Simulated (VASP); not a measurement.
## How a change of volume changes Co

Wanted: the elastic response of Co to a change of volume, with a fit that predicts a row left out.

Main program and level: VASP 6.6.1; PBEsol, spin-polarised from a ferromagnetic start; plane waves and PAW (Co), in the first sound run; inputs show where later runs differ.

## Step 1: The structure

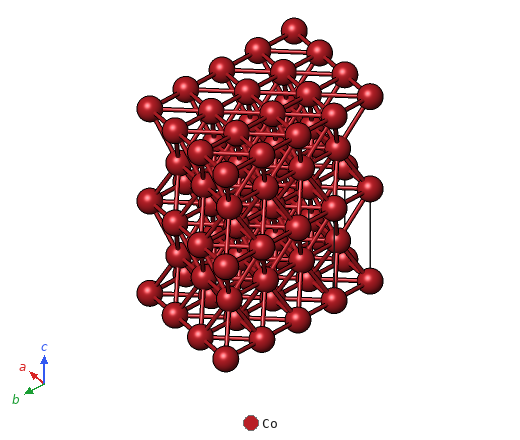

Start, viewed from a free direction; cobalt red. 3×4×2 cells are drawn. Some periodic images of atoms are drawn too.

## Step 2: Relax the crystal, PBEsol

The series starts from the cell that this level prefers, so that zero strain is near zero stress.

This step took 2 runs in a row; the last is shown.

Level: PBEsol, spin-polarised from a ferromagnetic start; plane waves and PAW (Co).

INCAR

```
SYSTEM = Co
PREC = Accurate
ENCUT = 450
EDIFF = 1E-07
NELM = 120
ISMEAR = 1
SIGMA = 0.15
LREAL = .FALSE.
ALGO = Normal
GGA = PS
NBANDS = 18
ISPIN = 2
MAGMOM = 1.6 1.6
LASPH = .TRUE.
LMAXMIX = 4
LORBIT = 11
LWAVE = .FALSE.
LCHARG = .FALSE.
KPAR = 8
IBRION = 2
NSW = 40
ISIF = 3
EDIFFG = -0.005
POTIM = 0.4
```

POSCAR

```
Co
1.0
    2.4541319695      0.0000000000      0.0000000000
   -1.2270659847      2.1253406298      0.0000000000
    0.0000000000      0.0000000000      3.9613915627
Co
2
Direct
    0.0000000000      0.0000000000      0.0000000000
    0.3333333333      0.6666666667      0.5000000000
```

KPOINTS

```
Automatic mesh
0
Gamma
27 27 15
0 0 0
```

PAW data sets: Co (PBE family, release 64).

Run with:

```sh
mpirun -np 8 vasp_std
```

What it wrote:

```text
[banner, memory and clock lines left out]
running    8 mpi-ranks, on    1 nodes
[...]
|                                                                             |
|           W    W    AA    RRRRR   N    N  II  N    N   GGGG   !!!           |
|           W    W   A  A   R    R  NN   N  II  NN   N  G    G  !!!           |
|           W    W  A    A  R    R  N N  N  II  N N  N  G       !!!           |
|           W WW W  AAAAAA  RRRRR   N  N N  II  N  N N  G  GGG   !            |
|           WW  WW  A    A  R   R   N   NN  II  N   NN  G    G                |
|           W    W  A    A  R    R  N    N  II  N    N   GGGG   !!!           |
|                                                                             |
|     For optimal performance we recommend to set                             |
|       NCORE = 2 up to number-of-cores-per-socket                            |
|     NCORE specifies how many cores store one orbital (NPAR=cpu/NCORE).      |
|     This setting can greatly improve the performance of VASP for DFT.       |
[...]
DAV:   4    -0.154737222844E+02    0.22272E-05   -0.11225E-06 51490   0.116E-02    0.104E-02
DAV:   5    -0.154737205097E+02    0.17747E-05   -0.43047E-07 64096   0.837E-03    0.151E-03
DAV:   6    -0.154737204434E+02    0.66316E-07   -0.45105E-08 22884   0.202E-03
   2 F= -.15473720E+02 E0= -.15473780E+02  d E =-.333329E-06  mag=     3.1342
 trial-energy change:   -0.000000  1 .order   -0.000000   -0.000014    0.000013
 step:   0.5099(harm=  0.5099)  dis= 0.00000  next Energy=   -15.473724 (dE=-0.351E-05)
[...]
N       E                     dE             d eps       ncg     rms          rms(c)
DAV:   1    -0.154737651594E+02   -0.44650E-04   -0.35904E-04 45550   0.342E-01    0.520E-02
DAV:   2    -0.154737315761E+02    0.33583E-04   -0.12207E-04 46186   0.235E-01    0.321E-02
DAV:   3    -0.154737247739E+02    0.68022E-05   -0.14124E-05 46070   0.765E-02    0.142E-02
DAV:   4    -0.154737240393E+02    0.73459E-06   -0.26902E-07 48156   0.571E-03    0.509E-03
DAV:   5    -0.154737232617E+02    0.77760E-06   -0.76999E-08 24724   0.414E-03    0.790E-04
DAV:   6    -0.154737233055E+02   -0.43799E-07   -0.42534E-08 22018   0.205E-03
   3 F= -.15473723E+02 E0= -.15473784E+02  d E =-.319541E-05  mag=     3.1348
[...]
reached required accuracy - stopping structural energy minimisation
```

Run time: 97 s. Hardware: 8 MPI ranks of Intel Xeon Platinum 8488C (Sapphire Rapids), shared host; peak memory 2.8 GiB.

Lines that name or quote the potential files are left out of all logs, and their timing lines are given in words.

Parts of OUTCAR (step 2):

```text
  Total        0.0025158      0.0025158      0.0024225      0.0000000      0.0000000      0.0000000
  in kB        0.1951703      0.1951703      0.1879311      0.0000000      0.0000000      0.0000000
  external PRESSURE =       0.1927572 kB  Pullay stress =       0.0000000 kB

 POSITION                                       TOTAL-FORCE (eV/Angst)
 -----------------------------------------------------------------------------------
     -0.00000      0.00000      0.00000        -0.000000     -0.000000      0.000000
     -0.00000      1.41668      1.98039         0.000000      0.000000     -0.000000
 -----------------------------------------------------------------------------------
    total drift:                               -0.000000      0.000000     -0.000000

  FREE ENERGIE OF THE ION-ELECTRON SYSTEM (eV)
  ---------------------------------------------------
  free  energy   TOTEN  =       -15.4737233055 eV

  energy  without entropy=      -15.4739066333  energy(sigma->0) =      -15.47378441

 reached required accuracy - stopping structural energy minimisation

 magnetization (x)
# of ion       s       p       d       tot
------------------------------------------
    1       -0.015  -0.052   1.641   1.574
    2       -0.015  -0.052   1.641   1.574
--------------------------------------------------
tot         -0.031  -0.105   3.283   3.148

[... 3 further parts left out ...]
[key lines of the parts left out:]
E-fermi :  10.7741
```

Read from the output:

```
energy(sigma→0) of the program : -15.4738 eV
stress, compression positive   : xx, yy, zz 0.02, 0.02, 0.02 GPa
volume                         : 20.653 Å³
ionic steps                    : 3
```

## Step 3: Relax at fixed volume, PBEsol

One member in full: the volume is scaled by 1.02, and shape and atoms relax at that volume.

Level: PBEsol, spin-polarised from a ferromagnetic start; plane waves and PAW (Co).

INCAR, as its differences from that of step 2:

```diff
@@ -18,7 +18,7 @@
 LCHARG = .FALSE.
-KPAR = 8
+KPAR = 2
 IBRION = 2
 NSW = 40
-ISIF = 3
-EDIFFG = -0.005
+ISIF = 4
+EDIFFG = -0.004
 POTIM = 0.4
```

POSCAR

```
Co
1.0
    2.4700112757      0.0000000000      0.0000000000
   -1.2350056377      2.1390925123      0.0000000000
    0.0000000000      0.0000000000      3.9870175053
Co
2
Direct
    0.0000000000      0.0000000000      0.0000000000
    0.3333333333      0.6666666667      0.5000000000
```

KPOINTS is that of step 2.

Run with:

```sh
mpirun -np 2 vasp_std
```

What it wrote:

```text
[banner, memory and clock lines left out]
running    2 mpi-ranks, on    1 nodes
[...]
[... a notice as in an earlier step ...]

 LDA part: xc-table for (Slater+PW92), standard interpolation
 POSCAR, INCAR and KPOINTS ok, starting setup
[...]
entering main loop
       N       E                     dE             d eps       ncg     rms          rms(c)
DAV:   1     0.757269313414E+02    0.75727E+02   -0.68969E+03 45496   0.115E+03
DAV:   2    -0.147353695365E+02   -0.90462E+02   -0.82077E+02 43442   0.217E+02
DAV:   3    -0.179695805271E+02   -0.32342E+01   -0.31273E+01 47878   0.531E+01
DAV:   4    -0.180255069473E+02   -0.55926E-01   -0.55879E-01 56176   0.581E+00
[...]
DAV:  14    -0.154680411946E+02   -0.11170E-06   -0.33574E-07 51504   0.738E-03    0.254E-03
DAV:  15    -0.154680409160E+02    0.27851E-06   -0.27914E-08 23302   0.291E-03    0.163E-03
DAV:  16    -0.154680409818E+02   -0.65705E-07   -0.78607E-09 22686   0.139E-03
   1 F= -.15468041E+02 E0= -.15468165E+02  d E =-.154680E+02  mag=     3.1608
[...]
reached required accuracy - stopping structural energy minimisation
```

The job ended after 3.5 min (2 MPI ranks; peak memory 0.7 GiB; 6.9 min of CPU time).

Parts of OUTCAR (step 3):

```text
  Total       -0.6112688     -0.6112688     -0.6066548     -0.0000000     -0.0000000      0.0000000
  in kB      -46.4907068    -46.4907068    -46.1397861     -0.0000000     -0.0000000      0.0000000
  external PRESSURE =     -46.3737332 kB  Pullay stress =       0.0000000 kB

 POSITION                                       TOTAL-FORCE (eV/Angst)
 -----------------------------------------------------------------------------------
      0.00000      0.00000      0.00000        -0.000000      0.000000      0.000000
     -0.00000      1.42606      1.99351         0.000000     -0.000000      0.000000
 -----------------------------------------------------------------------------------
    total drift:                               -0.000000      0.000000     -0.000000

  FREE ENERGIE OF THE ION-ELECTRON SYSTEM (eV)
  ---------------------------------------------------
  free  energy   TOTEN  =       -15.4680409818 eV

  energy  without entropy=      -15.4684139133  energy(sigma->0) =      -15.46816529

 magnetization (x)
# of ion       s       p       d       tot
------------------------------------------
    1       -0.015  -0.052   1.658   1.591
    2       -0.015  -0.052   1.658   1.591
--------------------------------------------------
tot         -0.030  -0.105   3.316   3.181

[... 2 parts as in an earlier step ...]

[... 2 further parts left out ...]
[key lines of the parts left out:]
E-fermi :  10.4855
```

Numbers from this step:

```
energy(sigma→0) of the program : -15.4682 eV
stress, compression positive   : xx, yy, zz -4.65, -4.65, -4.61 GPa
ionic steps                    : 1
```

## Step 4: The table

The other members went through these steps as far as the tables show, with the same cutoff and, step by step, the same mesh; 9 runs are not shown. The session took 1.7 core hours (wall time by ranks) on a shared machine.

```csv
volume over the relaxed volume,volume (Å³/atom),pressure (GPa),energy above the unstrained row (meV/atom)
0.940,9.707,17.486,32.499
0.960,9.913,10.980,14.099
0.980,10.120,5.191,3.530
0.990,10.223,2.528,0.930
1,10.326,-0.008,0.000
1.010,10.430,-2.394,0.653
1.020,10.533,-4.637,2.804
1.040,10.739,?,?
1.060,10.946,-12.506,24.864
```

## Step 5: Stress from the known rows

Fitting a cubic to the 8 known rows (u: logarithm of the volume ratio) gives pressure = − 683.0 u³ + 563.7 u² − 245.1 u − 0.002598 in GPa; the residuals are 0.0062 GPa r.m.s.

For the withheld row, u = 0.03922, the fit gives -8.790 GPa.

## Step 6: Checking the prediction

The calculation gives -8.794 GPa, so the prediction is 0.004 GPa too high.

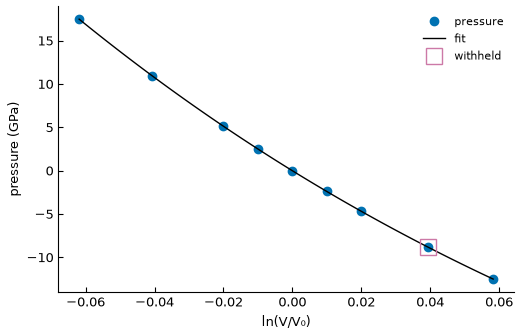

The rows, the fit and the withheld row.

A cubic of the pressure in ln(V/V₀) through all rows has the slope −B at V₀: B = 245 GPa, and its curvature gives B′ = 4.6.

## Step 7: Results

```json
{"error of the predicted pressure": "0.004 GPa", "bulk modulus": "245 GPa"}
```

In words: The slope of the energy gives 0.19 GPa at the relaxed volume where the pressure column has -0.01 GPa, a mark of the finite basis or of the smearing. These are static values: temperature and zero-point motion are left out. In a metal the slopes also depend on mesh and smearing, which were held through the series.

[Lines on the potential files, build, host, timing and source positions are cut from VASP's logs without a mark.]

[Logs are printed without paths, hosts, clocks, repeated set-up lines and the standing remarks that a program may print on its own settings, such as how far it seeks lower states.]

[Hosts, paths, dates, database ids (printed as entryN), source tags and the programs' standing remarks are cut or masked in the printed files.]

[In band tables of VASP the shares of atoms and orbitals are scaled to a sum of 1 inside the atoms' spheres.]
